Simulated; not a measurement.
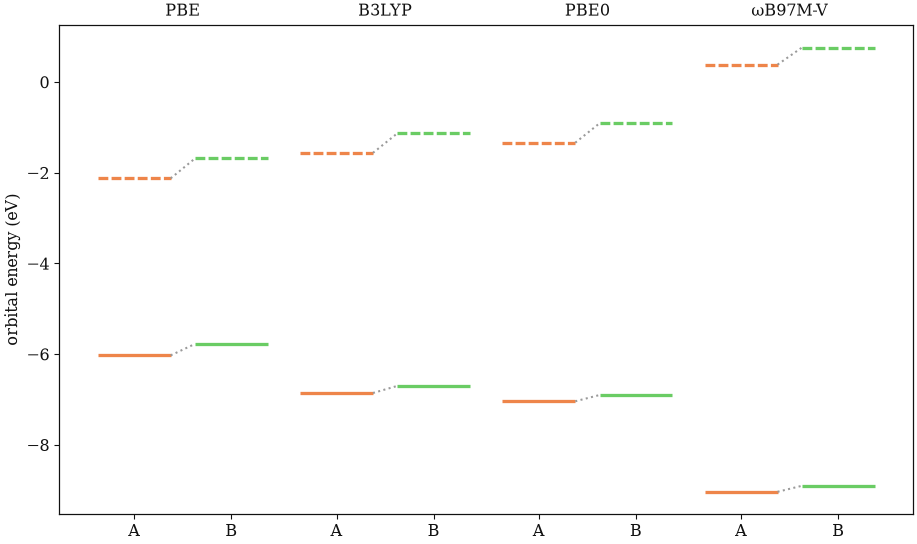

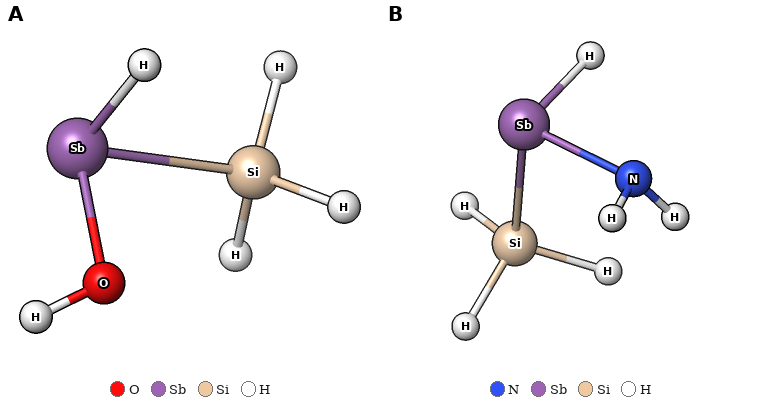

One change: A, SiSbH₅O (SMILES [OH][SbH][SiH3]), becomes B, SiSbNH₆ (SMILES [NH2][SbH][SiH3]). OH on Sb is replaced by NH₂. HOMO (solid) and LUMO (dashed) computed in def2-TZVPP at PBE0-D4/def2-TZVP geometries, both minima by their frequencies, gas phase. Empty levels above zero depend strongly on the basis.

What does the change do to HOMO and LUMO?

PBE: the HOMO rises by 0.25 eV, the LUMO rises by 0.44 eV, and the separation goes from 3.90 to 4.09 eV. B3LYP: the HOMO rises by 0.16 eV, the LUMO rises by 0.43 eV, and the separation goes from 5.30 to 5.57 eV. PBE0: the HOMO rises by 0.14 eV, the LUMO rises by 0.43 eV, and the separation goes from 5.70 to 5.99 eV. ωB97M-V: the HOMO rises by 0.13 eV, the LUMO rises by 0.38 eV, and the separation goes from 9.42 to 9.66 eV.

Do the functionals agree on the effect?

They agree on the direction for both levels; the HOMO shift lies between 0.13 and 0.25 eV and the LUMO shift between 0.38 and 0.44 eV, while the separations themselves differ by up to 5.6 eV between functionals.

Known limits of this run: core potentials past krypton; spin-orbit coupling is left out, and with Sb it can shift these values.
